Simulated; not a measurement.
# Simulated STM of Ta(100)-c(2x2)-In, hollow site, part 2 of 3

Aim: Tersoff-Hamann images and vacuum spectra of Ta(100)-c(2x2)-In, hollow site.

Plane-wave DFT, PBE, built-in PAW (the session's first sound run).

So far, work function, upper face (eV): step 2 (relaxing the slab) 4.33.

### 3. Band densities for the images

This step: plane-wave DFT, PBE, built-in PAW; Tersoff-Hamann images.

In the Tersoff-Hamann model the current follows the density of the states between the Fermi level and the bias, at the tip's place. That density is a faint tail, so the mesh is dense, empty bands are added and converged tightly, and narrow windows give the spectrum.

input.yaml

```yaml
crystal:
  lattice:
    - [4.6810468915, 0.0, 0.0]
    - [0.0, 4.6810468915, 0.0]
    - [0.0, 0.0, 25.7753946274]
  atoms:
    - { symbol: Ta, position: [0.0, 0.0, 0.3297718667] }
    - { symbol: Ta, position: [0.5, 0.5, 0.3297718667] }
    - { symbol: Ta, position: [0.0, 0.5, 0.3939803889] }
    - { symbol: Ta, position: [0.5, 0.0, 0.3939803889] }
    - { symbol: Ta, position: [0.0, 0.0, 0.458171875] }
    - { symbol: Ta, position: [0.5, 0.5, 0.458171875] }
    - { symbol: Ta, position: [0.0, 0.5, 0.522747161] }
    - { symbol: Ta, position: [0.5, 0.0, 0.524245959] }
    - { symbol: Ta, position: [0.0, 0.0, 0.5830199529] }
    - { symbol: Ta, position: [0.5, 0.5, 0.5830199529] }
    - { symbol: In, position: [0.5, 0.0, 0.6537026737] }
kpoints:
  mp_grid: { grid: [14, 14, 1] }
hamiltonian:
  xc: pbe
scf:
  occupations: { method: fermi_dirac, width: 0.05 }
  convergence: { dr2_threshold: 1.0e-09 }
  n_extra_bands: 23
efield:
  axis: 3
  dipole_correction: true
  ramp_position: 0.97
  ramp_width: 0.06
output:
  band_densities:
    - { e_range: [-0.2, 0] }
    - { e_range: [-0.7, 0] }
    - { e_range: [-1.5, 0] }
    - { e_range: [0, 0.2] }
    - { e_range: [0, 0.7] }
    - { e_range: [0, 1.5] }
    - { e_range: [-2.0, -1.8] }
    - { e_range: [-1.8, -1.6] }
    - { e_range: [-1.6, -1.4] }
    - { e_range: [-1.4, -1.2] }
    - { e_range: [-1.2, -1.0] }
    - { e_range: [-1.0, -0.8] }
    - { e_range: [-0.8, -0.6] }
    - { e_range: [-0.6, -0.4] }
    - { e_range: [-0.4, -0.2] }
    - { e_range: [0.2, 0.4] }
    - { e_range: [0.4, 0.6] }
    - { e_range: [0.6, 0.8] }
    - { e_range: [0.8, 1.0] }
    - { e_range: [1.0, 1.2] }
    - { e_range: [1.2, 1.4] }
    - { e_range: [1.4, 1.6] }
    - { e_range: [1.6, 1.8] }
    - { e_range: [1.8, 2.0] }
  band_residual_tolerance: 0.0001
  dos: { projected: true, e_range: [-5, 4] }
  write_potential: true
  write_density: true
  volumetric_format: npy
```

Command:

```console
dft run input.yaml --threads 4 --pin off --max-ram 6144MiB --backend cpu --events-out ev --progress --plain --runs-dir out
```

Numbers of over 12 decimals in the logs are rounded to 6 here.

Log:

```text
[...]
Crystal: 11 atoms, lattice volume = 564.796 Å³
Basis set: ecut = 420 eV, 11039 PW (Γ)
Bands: 95, of which v1, the nominal top of the filled ones, is band 72 counted from 1 (71 counted from 0)
Symmetry: 8 space group operations
[...]
k-points: 36 of 196
[...]
SCF iter   1: F=—  HF=-104913.864113 eV  |F-HF|=—  |Δ(HF+E_count)|=         —  Δρ=7.09e-3  dr2=5.50e0  ethr=1.77e-3  p=-0.011 e·Å  D=-3.68e-3 V/Å  ΔV_dip=0.09 eV  dr2_dipole=1.26e0  V_vac-E_F(+/−)=4.29/4.19 eV  ⟨swp⟩=9.0  Hψ=16154  notcnv=0  defer=129
[...]
SCF iter  11: F=-104913.705250 eV  HF=-104913.705250 eV  |F-HF|=8.44e-10  |Δ(HF+E_count)|=   3.14e-9  Δρ=1.78e-7  dr2=9.93e-10  ethr=1.00e-12  p=-0.039 e·Å  D=-1.26e-2 V/Å  ΔV_dip=0.33 eV  dr2_dipole=8.72e-11  V_vac-E_F(+/−)=4.35/4.02 eV  ⟨swp⟩=20.1  Hψ=15549  notcnv=0
SCF 1 converged in 11 iterations: F = -104913.705250 eV  dr2 = 9.93e-10
[...]
WARN: The output density's exchange-correlation potential varies sharply where the density is thin. Do not read a vacuum level from v_tot or v_xc, or from such a field of the output density. On a cell that repeats whose density bears no net charge and no dipole along the vacuum's axis use v_es (v_loc + v_h of the components); under efield.dipole_correction with no amplitude use v_es + v_field, which holds any externa [...]
SCF converged after 11 iterations
Free energy (F): -104913.705250 eV
[...]
Internal energy: -104913.596737 eV  (E = F + TS)
E sigma→0 (E₀):  -104913.650993 eV
Entropy (-TS):   -0.108512 eV (-9.865 meV/atom)
Fermi energy:    3.914243 eV
Dipole field:    D = -0.012648 V/Å  (p = -0.039476 e·Å, saw-weighted, corrected)
Work function:   Φ+ = 4.3497 eV   Φ− = 4.0237 eV
[...]
--- Band table (eV; the first three rows and the last of 36) ---
  k-point 0: bands = [... 68 lower, 4.4113, 4.4113, 4.5668, 4.5668, 4.6967, 4.8512, 4.8512, 4.9152, ... 19 higher]
  k-point 1: bands = [... 68 lower, 4.3365, 4.3390, 4.4818, 4.5064, 4.6759, 4.6804, 4.7898, 5.0203, ... 19 higher]
  k-point 2: bands = [... 68 lower, 4.1008, 4.1301, 4.3167, 4.4103, 4.4277, 4.5100, 4.7610, 4.8797, ... 19 higher]
  k-point 35: bands = [... 68 lower, 3.6015, 3.6812, 3.6812, 3.7982, 4.4605, 4.5513, 4.5513, 4.5589, ... 19 higher]
--- Band densities, each state counted as filled ---
  window                                       electrons  max residual (eV)  cut levels
  e_range: [-0.2, 0]                            3.428571             5.5e-6           0
  e_range: [-0.7, 0]                           10.377551             5.5e-6           0
  e_range: [-1.5, 0]                           23.653061             5.5e-6           0
  e_range: [0, 0.2]                             2.081633             3.2e-5           0
  e_range: [0, 0.7]                             9.000000             4.9e-5           0
  e_range: [0, 1.5]                            16.295918             4.9e-5           0
  e_range: [-2, -1.8]                           1.571429             1.5e-6           0
  e_range: [-1.8, -1.6]                         2.428571             2.3e-6           0
  e_range: [-1.6, -1.4]                         2.867347             2.7e-6           0
  e_range: [-1.4, -1.2]                         3.867347             3.1e-6           0
  e_range: [-1.2, -1]                           3.714286             2.8e-6           0
  e_range: [-1, -0.8]                           3.020408             2.6e-6           0
  e_range: [-0.8, -0.6]                         3.040816             2.5e-6           0
  e_range: [-0.6, -0.4]                         2.071429             2.9e-6           0
  e_range: [-0.4, -0.2]                         2.938776             2.8e-6           0
  e_range: [0.2, 0.4]                           1.959184             4.0e-5           0
  e_range: [0.4, 0.6]                           3.744898             4.9e-5           0
  e_range: [0.6, 0.8]                           2.938776             3.4e-5           0
  e_range: [0.8, 1]                             1.877551             2.9e-5           0
  e_range: [1, 1.2]                             1.357143             3.5e-5           0
  e_range: [1.2, 1.4]                           1.469388             3.5e-5           0
  e_range: [1.4, 1.6]                           1.479592             3.2e-5           0
  e_range: [1.6, 1.8]                           1.591837             2.7e-5           0
  e_range: [1.8, 2]                             2.673469             3.4e-5           0
```

Elapsed: 2.6 min, on 4 threads of Arm Neoverse N1, shared host; peak memory 2.6 GiB; 10 min of CPU time.

Numbers from this step:

```yaml
energy_at_zero_smearing: -104913.6510 eV
work_function_upper_face: 4.350 eV
work_function_lower_face: 4.024 eV
dipole_along_the_normal: -0.03948 e·Å
decay_constant_at_minus_0p2_v: 1.209 Å⁻¹
decay_constant_at_minus_0p7_v: 1.221 Å⁻¹
decay_constant_at_minus_1p5_v: 1.235 Å⁻¹
decay_constant_at_plus_0p2_v: 1.193 Å⁻¹
decay_constant_at_plus_0p7_v: 1.186 Å⁻¹
decay_constant_at_plus_1p5_v: 1.117 Å⁻¹
step_between_the_vacuum_levels: 0.3260 eV
```

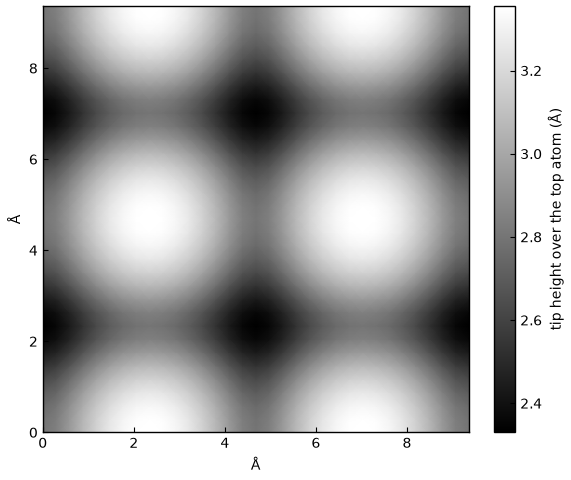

Tip height over the top atom over a1 and a2. Constant current at the density 3.610e-05 e/Å^3, sample bias +0.2 V. The cell is repeated, with its origin at the lower left corner.

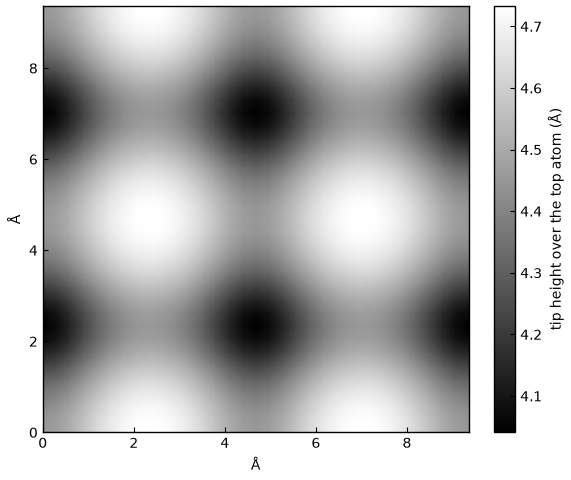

Tip height over the top atom over a1 and a2. Constant current at the density 3.482e-06 e/Å^3, sample bias +0.7 V. The cell is repeated, with its origin at the lower left corner.

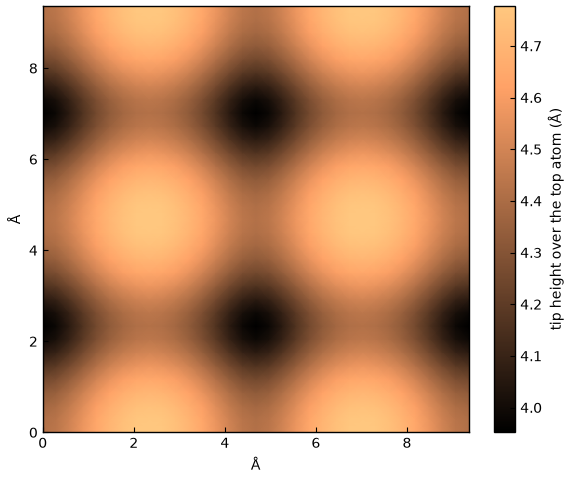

Tip height over the top atom over a1 and a2. Constant current at the density 1.049e-05 e/Å^3, sample bias +1.5 V. The cell is repeated, with its origin at the lower left corner.

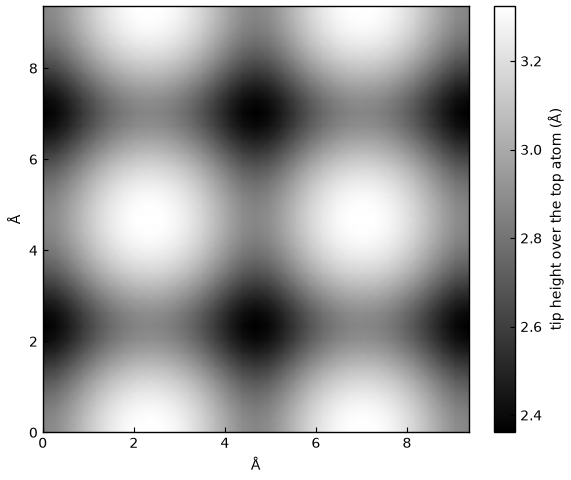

Tip height over the top atom over a1 and a2. Constant current at the density 2.472e-04 e/Å^3, sample bias -1.5 V. The cell is repeated, with its origin at the lower left corner.

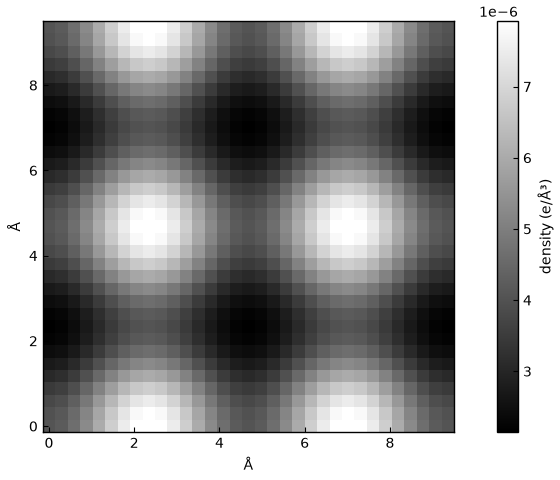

Density over a1 and a2. Constant height 4.5 Å over the top atom, sample bias -0.7 V. The cell is repeated, with its origin at the lower left corner.

Table of local density of states 4 A over the top atom by energy, zero at the Fermi level; values in e/(Å³ eV):

| energy (eV) | mean over the cell | over In (atom 11) | over Ta (atom 9) |
| --- | --- | --- | --- |
| -1.90 | 4.1e-6 | 8.7e-6 | 3.3e-6 |
| -1.70 | 1.5e-5 | 2.9e-5 | 1.3e-5 |
| -1.50 | 8.6e-6 | 1.6e-5 | 7.4e-6 |
| -1.30 | 5.9e-6 | 1.2e-5 | 4.9e-6 |
| -1.10 | 6.9e-6 | 1.3e-5 | 5.8e-6 |
| -0.90 | 7.1e-6 | 1.6e-5 | 5.6e-6 |
| -0.70 | 1.4e-5 | 3.0e-5 | 1.2e-5 |
| -0.50 | 1.6e-5 | 3.3e-5 | 1.3e-5 |
| -0.30 | 1.8e-5 | 3.4e-5 | 1.5e-5 |
| -0.10 | 3.6e-5 | 6.6e-5 | 3.2e-5 |
| 0.10 | 1.7e-5 | 3.5e-5 | 1.3e-5 |
| 0.30 | 1.4e-5 | 2.9e-5 | 1.1e-5 |
| 0.50 | 1.8e-5 | 3.3e-5 | 1.6e-5 |
| 0.70 | 2.4e-5 | 4.6e-5 | 2.3e-5 |
| 0.90 | 2.1e-5 | 4.6e-5 | 1.6e-5 |
| 1.10 | 2.4e-5 | 6.1e-5 | 1.7e-5 |
| 1.30 | 3.1e-5 | 6.8e-5 | 2.5e-5 |
| 1.50 | 4.9e-5 | 1.0e-4 | 3.9e-5 |
| 1.70 | 1.6e-4 | 3.0e-4 | 1.4e-4 |
| 1.90 | 1.6e-4 | 3.5e-4 | 1.3e-4 |

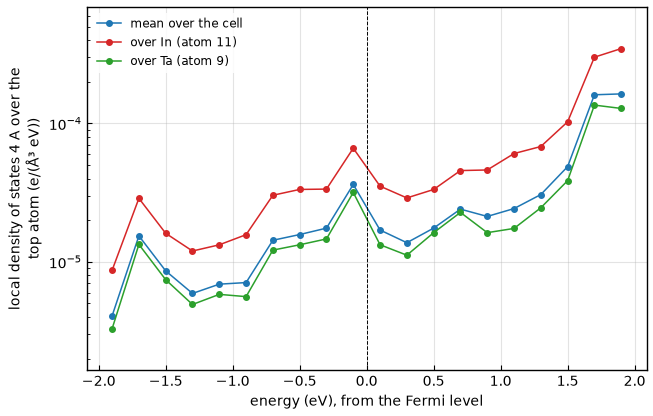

Local density of states 4 A over the top atom, plotted against energy.

States from -1.5 to 0 eV. Table of planar mean of the window's density by height over the top atom:

| height over the top atom (Å) | planar mean of the window's density (e/Å³) |
| --- | --- |
| 1.50 | 0.00727 |
| 1.75 | 0.00435 |
| 2.00 | 0.00252 |
| 2.25 | 0.00143 |
| 2.50 | 8.0e-4 |
| 2.75 | 4.5e-4 |
| 3.00 | 2.5e-4 |
| 3.25 | 1.4e-4 |
| 3.50 | 7.4e-5 |
| 3.75 | 4.0e-5 |
| 4.00 | 2.2e-5 |
| 4.25 | 1.2e-5 |
| 4.50 | 6.2e-6 |
| 4.75 | 3.3e-6 |
| 5.00 | 1.8e-6 |
| 5.25 | 9.5e-7 |
| 5.50 | 5.1e-7 |
| 5.75 | 2.7e-7 |
| 6.00 | 1.5e-7 |
| 6.25 | 7.8e-8 |
| 6.50 | 4.2e-8 |
| 6.75 | 2.3e-8 |
| 7.00 | 1.3e-8 |

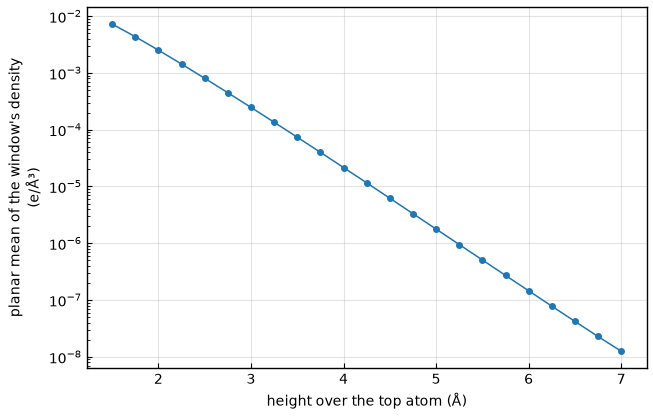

Planar mean of the window's density against height over the top atom.

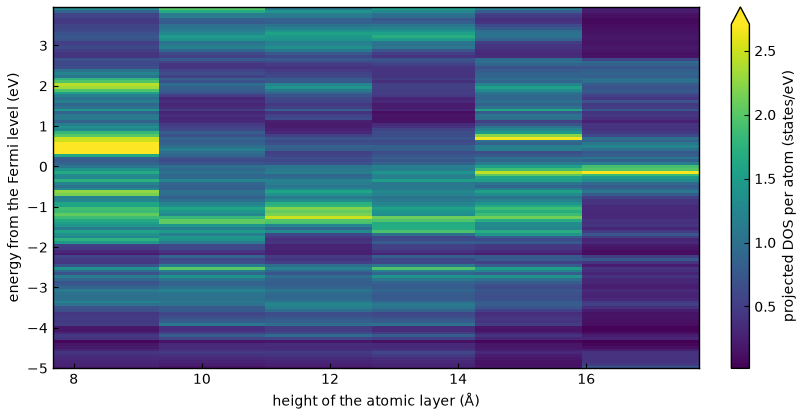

Projected DOS per atom over height of the atomic layer and energy from the Fermi level. Layers: Ta2 Ta2 Ta2 Ta2 Ta2 In from below.

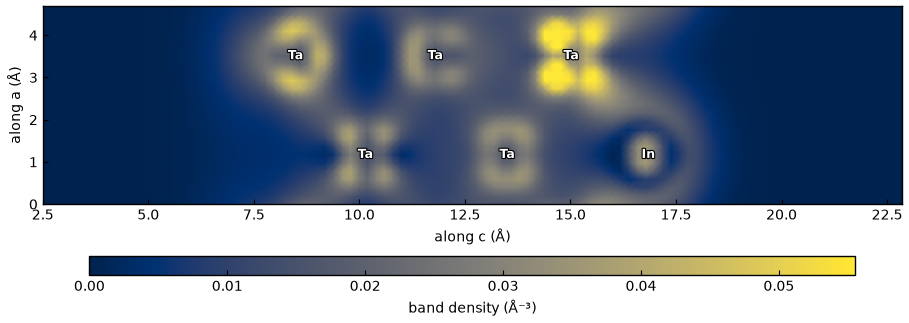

Band density in the ca plane at fractional y = 0.000, with atoms of Ta and In within 0.2 Å of it. The map starts off the cell's origin, so that atoms lie inside it. The far vacuum is left out of the map.

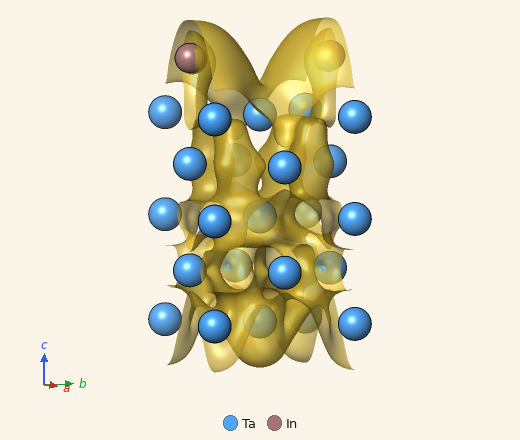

Surface of band density = 0.012 Å⁻³, which holds about 70 % of the integral of its size.

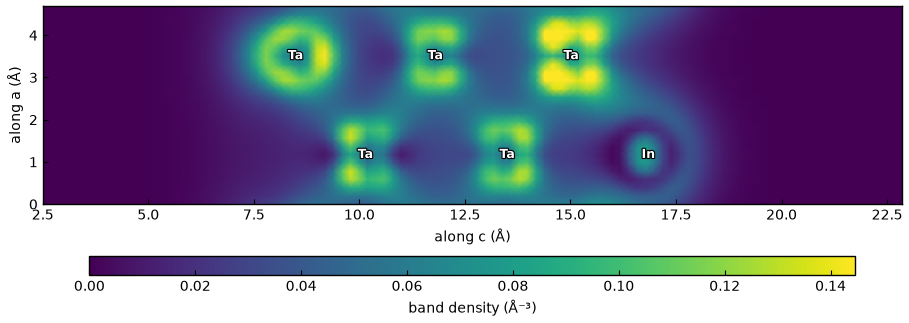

Band density in the ca plane at fractional y = 0.000, with atoms of Ta and In within 0.2 Å of it. The map starts off the cell's origin, so that atoms lie inside it. The far vacuum is left out of the map.

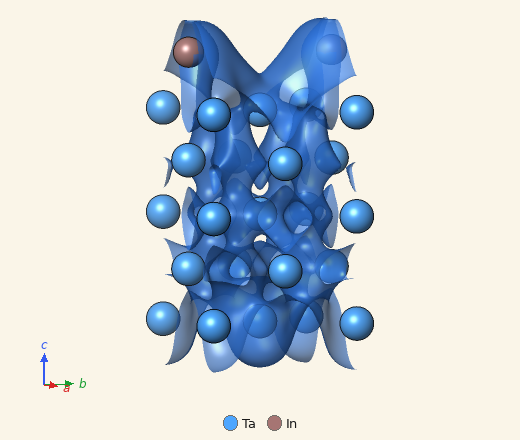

Surface of band density = 0.037 Å⁻³, which holds about 70 % of the integral of its size.

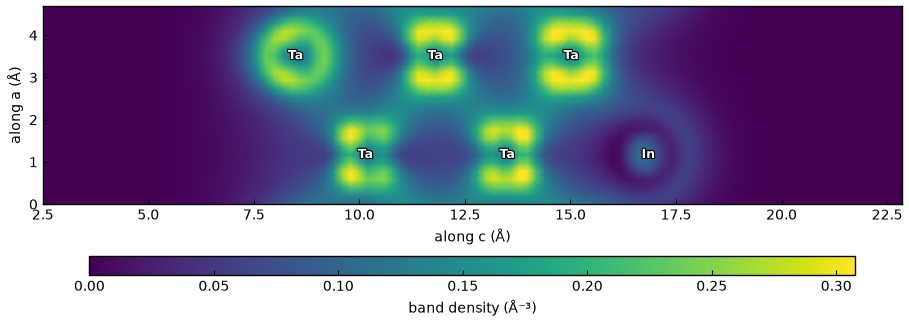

Band density in the ca plane at fractional y = 0.000, with atoms of Ta and In within 0.2 Å of it. The map starts off the cell's origin, so that atoms lie inside it. The far vacuum is left out of the map.

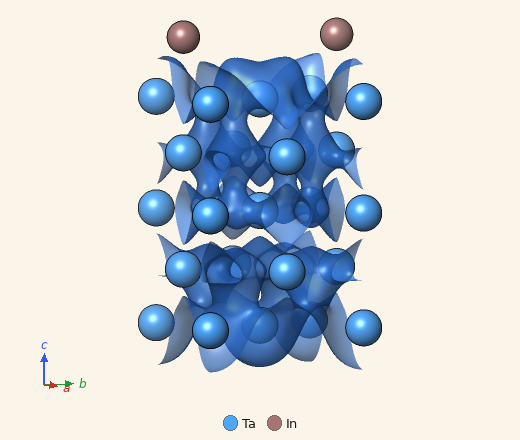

Surface of band density = 0.089 Å⁻³, which holds about 70 % of the integral of its size.

By hand: a state at energy E under a flat barrier decays with κ = 0.512 √(barrier in eV) Å⁻¹. For the window at +0.2 V the mean barrier is 4.35 − (+0.10) = 4.25 eV, so κ = 1.06 Å⁻¹ for states at the zone centre; the fit gives 1.19 Å⁻¹. It is larger, as for states with momentum along the surface, which decay faster.

Over the biases and setpoints the corrugation runs from 0.49 to 1.5 Å.

[end of part 2 of 3]

[Logs are printed without paths, hosts, clocks, repeated set-up lines and the standing remarks that a program may print on its own settings, such as how far it seeks lower states.]

[Hosts, paths, dates, database ids (printed as entryN), source tags and the programs' standing remarks are cut or masked in the printed files.]
